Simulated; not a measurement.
H5NOSi···SiH4

Input file:

```
crystal:
  periodic: [false, false, false]
  atoms:
    - { symbol: Si, position_ang: [-1.046612, 0.981806, -0.283217] }
    - { symbol: Si, position_ang: [0.758999, -1.982467, 0.360774] }
    - { symbol: H, position_ang: [-2.342891, 1.654632, -0.549697] }
    - { symbol: H, position_ang: [-1.262428, -0.149272, 0.655677] }
    - { symbol: "N", position_ang: [0.15833, 1.953898, 0.473782] }
    - { symbol: H, position_ang: [0.488837, -1.278562, -0.871723] }
    - { symbol: O, position_ang: [-0.55339, 0.493276, -1.859759] }
    - { symbol: H, position_ang: [1.220077, -1.022399, 1.402219] }
    - { symbol: H, position_ang: [-0.46766, -2.677929, 0.83434] }
    - { symbol: H, position_ang: [1.833811, -2.990185, 0.142442] }
    - { symbol: H, position_ang: [0.358247, 2.902542, 0.186] }
    - { symbol: H, position_ang: [0.452988, 1.771195, 1.421121] }
    - { symbol: H, position_ang: [0.401693, 0.343467, -1.911859] }
magnetization:
  spin_polarized: true
basis:
  gaussian: { orbitals: "6-31G*" }
hamiltonian:
  xc: b3lyp
  dispersion: d4
relax:
  f_tol: 0.03
  max_steps: 50
output:
  orbitals: {}
```

Launched as:

```sh
dft run input.yaml --threads 2 --pin off --max-ram 3072MiB --backend cpu --events-out ev --progress --plain --runs-dir out
```

The fields are those of the relaxed geometry.

Theory: UKS B3LYP-D4/6-31G* in the program.

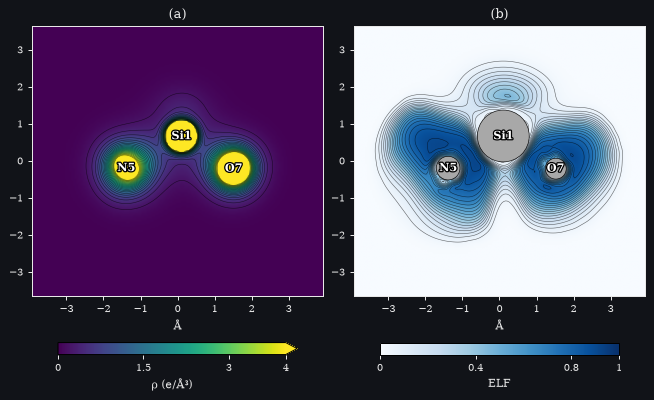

Figure 1. (a) electron density; (b) ELF on the plane of atoms N5, Si1 and O7. Grey discs cover the atomic cores in the ELF map.

What does the map show?

Answer. Atoms in the plane: Si, N and O.
Si–O (1.67 Å): ρ at the midpoint is about 1.1 e/Å³; the ELF peaks at about 0.90 between the atoms: a shared but strongly polarised pair.
Si–N (1.72 Å): ρ is about 1.1 e/Å³ halfway; the ELF peaks at about 0.90 between the atoms, as expected for a polar covalent bond.
The ELF also peaks beside O7 and N5, away from the bonds: lone-pair regions.

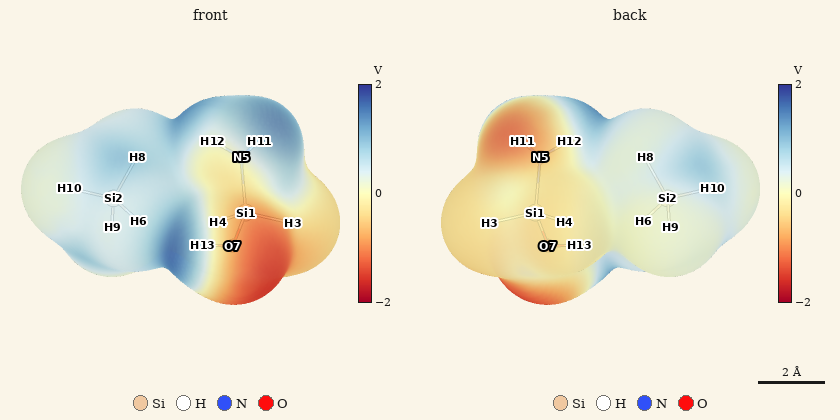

Figure 2. The molecular electrostatic potential painted on the density surface at 0.001 e/bohr³, seen from the front and from behind; red is negative and blue positive.

Where is the surface potential most negative and most positive?

Answer. The most negative region (about −1.5 V) lies over O7, the most positive (about +1.5 V) over H13. O7 is a likely acceptor of a hydrogen bond.

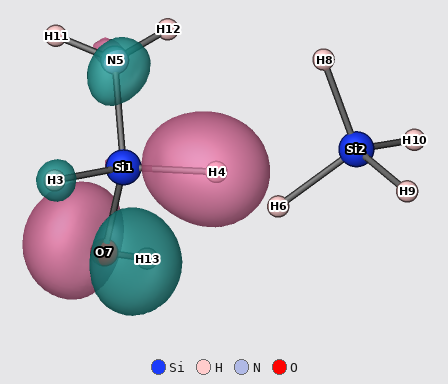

Figure 3. The HOMO−1 at ±0.15 Å⁻³ᐟ² (teal and pink are the two phases), seen at an oblique angle.

Where does this orbital lie, and at what energy?

Answer. It lies mainly on O7 (about 55 %), H4 (about 20 %) and Si1 (about 15 %). Its energy is −8.21 eV.

Cost: a run of the B3LYP-D4/6-31G* relaxation behind this (13 atoms in its input) took 2.3 min of wall time on 2 threads of Arm Neoverse N1, with a peak memory of 0.26 GiB. The host was shared with other jobs. The program was a development build.
